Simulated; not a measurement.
```xyz
7
charge 0, multiplicity 1
C    -0.7122    0.5230   -0.2855
Al    0.8178   -0.4144    0.4471
Cl    0.5305   -1.8002    2.0052
H    -0.5388    1.5903   -0.1124
H    -1.5984    0.2257    0.2777
H    -0.8926    0.4334   -1.1607
H     2.3065   -0.2182   -0.0406
```

Geometry: moved along internal coordinates away from the minimum.

Work out the structure from the coordinates.

It has 7 atoms: 1 carbon, 4 hydrogen, 1 aluminium and 1 chlorine (CH4AlCl). Its SMILES string is `[CH3][AlH][Cl]`. Coordination: 1 C tetrahedral; 1 Al trigonal planar.

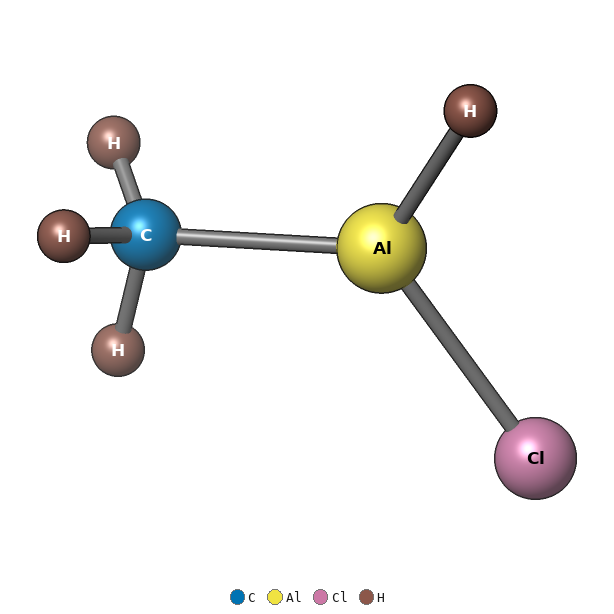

(Drawn from a calculation with the program.)

Time and hardware: the CCSD(T)/def2-TZVPP run behind this (7 atoms in its input) needed 14 s of wall time on 2 threads (processor not recorded). The program was a development build.
